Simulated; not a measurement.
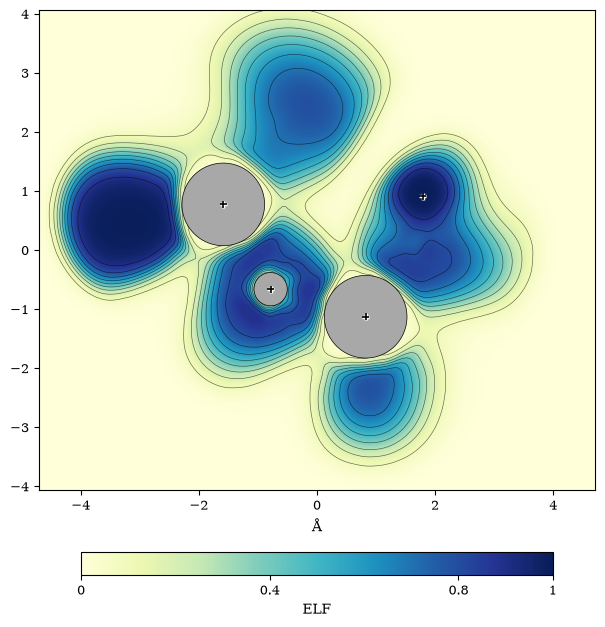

The ELF on a plane through atoms (crosses mark nuclei in the plane; grey discs cover the cores).

Computed with isolated molecule in a Gaussian basis; Kohn-Sham density functional theory, functional PBE0.

Candidates:
A. CuH2PSb (charge −1)
B. ClH5O2Si2
C. C2H7ClGe

**Which candidate gave the map?**

Candidate B: ClH5O2Si2 on the plane of atoms Si4, O3 and Si5, which holds O, Si and H. Si–O (1.64 Å): the ELF peaks at about 0.85 between the atoms (a polar covalent bond).

Run times: 3 timed runs behind this (inputs of 5 to 11 atoms) needed 7.2 to 9.9 s of wall time each, on 2 threads of Arm Neoverse V1 or Arm Neoverse V2. The hosts were shared with other jobs. The program was a development build.
